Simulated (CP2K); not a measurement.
# C4H10S (isobutyl mercaptan): B3LYP/6-31G(d) (spherical functions)

Aim: the energy change on altering one bond length of C4H10S (isobutyl mercaptan) at B3LYP/6-31G* (spherical functions), from 2 runs. 

The calculation is run with CP2K 2026.2.

## Step 1: The structure to begin with

C4H10S: 15 atoms, total charge 0, spin state singlet. As SMILES, `CC(C)CS`. The coordinates come from a PBE0-D4/def2-TZVP relaxation. This is one conformer, not always the lowest.

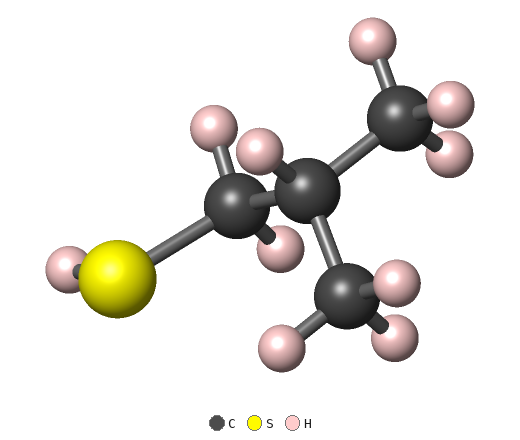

Viewed from a chosen angle; carbon dark grey, sulfur yellow, hydrogen pink.

## Step 2: A single-point energy at B3LYP/6-31G(d) (spherical functions)

File qs.inp:

```
&GLOBAL
   PROJECT_NAME qs
   RUN_TYPE ENERGY
   PRINT_LEVEL MEDIUM
&END GLOBAL
&FORCE_EVAL
   METHOD QS
   &DFT
      BASIS_SET_FILE_NAME ./6_31gs.basis
      POTENTIAL_FILE_NAME POTENTIAL
      CHARGE 0
      MULTIPLICITY 1
      ! Quickstep
      &QS
         METHOD GAPW
         EPS_DEFAULT 1.0E-10
      &END QS
      ! real-space grids
      &MGRID
         CUTOFF 280
         REL_CUTOFF 50
         NGRIDS 4
      &END MGRID
      ! isolated system
      &POISSON
         PERIODIC NONE
         POISSON_SOLVER MULTIPOLE
      &END POISSON
      &SCF
         SCF_GUESS ATOMIC
         EPS_SCF 1.0E-07
         MAX_SCF 80
         ADDED_MOS 5
         &DIAGONALIZATION
            ALGORITHM STANDARD
         &END DIAGONALIZATION
         &MIXING
            METHOD DIRECT_P_MIXING
            ALPHA 0.4
         &END MIXING
      &END SCF
      &XC
         &XC_FUNCTIONAL
            &HYB_GGA_XC_B3LYP
            &END HYB_GGA_XC_B3LYP
         &END XC_FUNCTIONAL
         ! exact exchange
         &HF
            FRACTION 0.2
            &SCREENING
               EPS_SCHWARZ 1.0E-10
               SCREEN_ON_INITIAL_P F
            &END SCREENING
            &INTERACTION_POTENTIAL
               POTENTIAL_TYPE COULOMB
            &END INTERACTION_POTENTIAL
            &MEMORY
               MAX_MEMORY 1050
            &END MEMORY
         &END HF
      &END XC
      ! extra output
      &PRINT
         &MOMENTS
            PERIODIC F
            REFERENCE COM
            MAX_MOMENT 1
         &END MOMENTS
         &MO ON
            ENERGIES T
            OCCUPATION_NUMBERS T
            NDIGITS 6
            &EACH
               QS_SCF 0
            &END EACH
            ADD_LAST NUMERIC
         &END MO
         &LOWDIN ON
         &END LOWDIN
         &HIRSHFELD OFF
         &END HIRSHFELD
         &MO_MOLDEN ON
            NDIGITS 8
         &END MO_MOLDEN
      &END PRINT
   &END DFT
   &SUBSYS
      &CELL
         ABC [angstrom] 11 11.7 10.3
         PERIODIC NONE
      &END CELL
      &COORD
         C      4.239750     4.558800     5.966300
         C      5.528050     5.210600     5.486000
         C      6.559650     4.158000     5.104200
         C      5.293550     6.141800     4.303100
         S      4.217350     7.528000     4.779400
         H      3.496750     5.297900     6.272200
         H      3.796450     3.952200     5.170100
         H      4.432950     3.902700     6.818200
         H      5.938750     5.813600     6.305400
         H      7.503250     4.613600     4.793700
         H      6.196250     3.539900     4.277200
         H      6.767750     3.494100     5.946500
         H      6.246850     6.544500     3.956200
         H      4.830450     5.587800     3.481800
         H      4.314750     8.205900     3.625900
      &END COORD
      &KIND C
         BASIS_SET 6-31Gs
         POTENTIAL ALL
         LEBEDEV_GRID 194
         RADIAL_GRID 100
      &END KIND
      &KIND S
         BASIS_SET 6-31Gs
         POTENTIAL ALL
         LEBEDEV_GRID 194
         RADIAL_GRID 100
      &END KIND
      &KIND H
         BASIS_SET 6-31Gs
         POTENTIAL ALL
         LEBEDEV_GRID 194
         RADIAL_GRID 100
      &END KIND
   &END SUBSYS
&END FORCE_EVAL
```

Run with:

```
$ OMP_NUM_THREADS=1 cp2k.psmp qs.inp > qs.out
```

Standard output (excerpt; [...] marks lines left out):

```text
CP2K| version string:                                       CP2K version 2026.2
[...]
 GLOBAL| Method name                                                        CP2K
[...]
 GLOBAL| Run type                                                         ENERGY
[...]
 DFT| Spin restricted Kohn-Sham (RKS) calculation                            RKS
 DFT| Multiplicity                                                             1
[...]
 DFT| Charge                                                                   0
[...]
 FUNCTIONAL| HYB_GGA_XC_B3LYP:
[...]
 QS| Method:                                                                GAPW
[...]
 QS| Density cutoff [a.u.]:                                                140.0
[...]
 QS| Relative density cutoff [a.u.]:                                        25.0
[...]
                             - Atoms:                                         15
[...]
                             - Spherical basis functions:                     94
[...]
 Number of electrons:                                                         50
[...]
     1 P_Mix/Diag. 0.40E+00   10.5     0.46198812      -557.4815416418 -5.57E+02
[...]
    14 DIIS/Diag.  0.82E-07    3.7     0.00000002      -556.6325378706 -4.55E-13
  *** SCF run converged in    14 steps ***
[...]
  Overlap energy of the core charge distribution:               0.00000776356511
  Self energy of the core charge distribution:               -302.49921819373878
  Core Hamiltonian energy:                                   -252.25990023330644
  Hartree energy:                                              89.20101124793624
  Exchange-correlation energy:                                -11.49537822539061
  Hartree-Fock Exchange energy:                                -9.87564010003691
[...]
                     Mulliken Population Analysis
 #  Atom  Element  Kind  Atomic population                           Net charge
       1     C        1          6.446202                             -0.446202
       2     C        1          6.077181                             -0.077181
       3     C        1          6.441823                             -0.441823
       4     C        1          6.394908                             -0.394908
       5     S        2         16.090443                             -0.090443
       6     H        3          0.831790                              0.168210
       7     H        3          0.859810                              0.140190
       8     H        3          0.856892                              0.143108
       9     H        3          0.857968                              0.142032
      10     H        3          0.856683                              0.143317
      11     H        3          0.858261                              0.141739
      12     H        3          0.851446                              0.148554
[...]
  Dipole moment [Debye]
    X=  0.1062239E+01 Y= -0.9345572E+00 Z= -0.9763926E+00  Total=      1.7190377
 ENERGY| Total FORCE_EVAL ( QS ) energy [hartree]           -556.632537870608189
[...]
```

Run time: 60 s. Hardware: 1 thread of Arm Neoverse N1, shared host; peak memory 0.76 GiB.

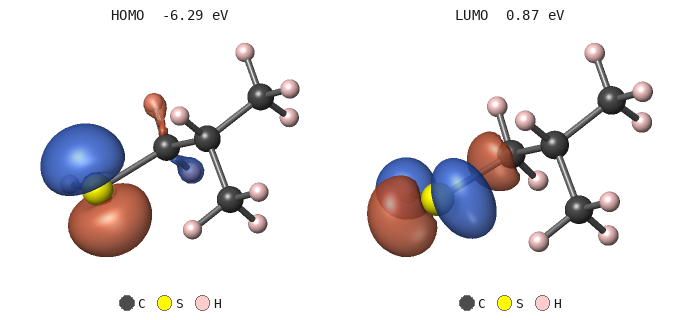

Frontier orbitals of this run, surfaces at ±0.2 Å^-3/2.

## Step 3: The distorted shape

File molecule.xyz:

```xyz
15

C     -1.117604    -0.764949     0.755092
C      0.170696    -0.113149     0.274792
C      1.202296    -1.165749    -0.107008
C     -0.063804     0.818051    -0.908108
S     -1.140004     2.204251    -0.431808
H     -1.860604    -0.025849     1.060992
H     -1.560904    -1.371549    -0.041108
H     -0.924404    -1.421049     1.606992
H      0.643000     0.580300     1.217100
H      2.145896    -0.710149    -0.417508
H      0.838896    -1.783849    -0.934008
H      1.410396    -1.829649     0.735292
H      0.889496     1.220751    -1.255008
H     -0.526904     0.264051    -1.729408
H     -1.042604     2.882151    -1.585308
```

File qs.inp:

```
&FORCE_EVAL
    METHOD Quickstep
    &DFT
        BASIS_SET_FILE_NAME ./6_31gs.basis
        POTENTIAL_FILE_NAME POTENTIAL
        # Quickstep
        &QS
            METHOD GAPW
            EPS_DEFAULT 1.0E-10
        &END
        &MGRID
            CUTOFF 280
            REL_CUTOFF 50
            NGRIDS 4
        &END
        &POISSON
            PERIODIC NONE
            POISSON_SOLVER MULTIPOLE
        &END
        # SCF settings
        &SCF
            SCF_GUESS ATOMIC
            EPS_SCF 1.0E-07
            MAX_SCF 80
            ADDED_MOS 5
            &DIAGONALIZATION
                ALGORITHM STANDARD
            &END
            &MIXING
                METHOD DIRECT_P_MIXING
                ALPHA 0.4
            &END
        &END
        &XC
            &XC_FUNCTIONAL
                &HYB_GGA_XC_B3LYP
                &END
            &END
            &HF
                FRACTION 0.2
                &SCREENING
                    EPS_SCHWARZ 1.0E-10
                &END
                &MEMORY
                    MAX_MEMORY 1050
                &END
            &END
        &END
        # extra output
        &PRINT
            &MOMENTS
                PERIODIC F
                REFERENCE COM
                MAX_MOMENT 1
            &END
            &MO ON
                ENERGIES T
                OCCUPATION_NUMBERS T
                NDIGITS 6
                &EACH
                    QS_SCF 0
                &END
                ADD_LAST NUMERIC
            &END
            &LOWDIN ON
            &END
            &HIRSHFELD OFF
            &END
        &END
    &END
    # structure
    &SUBSYS
        &CELL
            ABC 11 11.7 10.3
            PERIODIC NONE
        &END
        &TOPOLOGY
            COORD_FILE_NAME molecule.xyz
            COORD_FILE_FORMAT XYZ
            &CENTER_COORDINATES
            &END
        &END
        &KIND C
            BASIS_SET 6-31Gs
            POTENTIAL ALL
            LEBEDEV_GRID 194
            RADIAL_GRID 100
        &END
        &KIND S
            BASIS_SET 6-31Gs
            POTENTIAL ALL
            LEBEDEV_GRID 194
            RADIAL_GRID 100
        &END
        &KIND H
            BASIS_SET 6-31Gs
            POTENTIAL ALL
            LEBEDEV_GRID 194
            RADIAL_GRID 100
        &END
    &END
&END

&GLOBAL
    PROJECT qs
    RUN_TYPE ENERGY
    PRINT_LEVEL MEDIUM
&END
```

Run with:

```
$ OMP_NUM_THREADS=1 cp2k.psmp qs.inp > qs.out
```

Standard output (excerpt; [...] marks lines left out):

```text
CP2K| version string:                                       CP2K version 2026.2
[...]
 GLOBAL| Method name                                                        CP2K
[...]
 GLOBAL| Run type                                                         ENERGY
[...]
 DFT| Spin restricted Kohn-Sham (RKS) calculation                            RKS
 DFT| Multiplicity                                                             1
[...]
 DFT| Charge                                                                   0
[...]
 FUNCTIONAL| HYB_GGA_XC_B3LYP:
[...]
 QS| Method:                                                                GAPW
[...]
 QS| Density cutoff [a.u.]:                                                140.0
[...]
 QS| Relative density cutoff [a.u.]:                                        25.0
[...]
                             - Atoms:                                         15
[...]
                             - Spherical basis functions:                     94
[...]
 Number of electrons:                                                         50
[...]
     1 P_Mix/Diag. 0.40E+00   10.4     0.44738541      -557.4117064014 -5.57E+02
[...]
    15 DIIS/Diag.  0.30E-07    3.6     0.00000003      -556.6214358550 -1.14E-13
  *** SCF run converged in    15 steps ***
[...]
  Overlap energy of the core charge distribution:               0.00000704173188
  Self energy of the core charge distribution:               -302.49921819373878
  Core Hamiltonian energy:                                   -252.39965631305355
  Hartree energy:                                              89.31556784984683
  Exchange-correlation energy:                                -11.45605807549228
  Hartree-Fock Exchange energy:                                -9.86413736594482
[...]
  Dipole moment [Debye]
    X=  0.9960503E+00 Y= -0.1023317E+01 Z= -0.1093957E+01  Total=      1.7988984
 ENERGY| Total FORCE_EVAL ( QS ) energy [hartree]           -556.621435855016784
[...]
```

Wall time 63 s (1 thread of Arm Neoverse N1, shared host); peak memory 0.76 GiB.

## Step 4: Outcome

At B3LYP/6-31G* (spherical functions):

| quantity | value |
| --- | --- |
| first shape: total energy | -556.63254 Eh |
| first shape: dipole moment | 1.72 D |
| first shape: HOMO energy | -6.29 eV |
| first shape: LUMO energy | 0.87 eV |
| first shape: HOMO–LUMO gap | 7.17 eV |
| distorted shape: total energy | -556.62144 Eh |
| distorted shape: dipole moment | 1.80 D |
| distorted shape: HOMO energy | -6.30 eV |
| distorted shape: LUMO energy | 0.85 eV |
| distorted shape: HOMO–LUMO gap | 7.14 eV |
| energy change with the C2–H9 bond stretched from 1.097 to 1.262 Å | 0.302 eV |

**Reading.** With the C2–H9 bond stretched from 1.097 to 1.262 Å the energy rises by 0.30 eV (7.0 kcal/mol). The first shape isn't relaxed at this level, so the change isn't measured from a minimum.
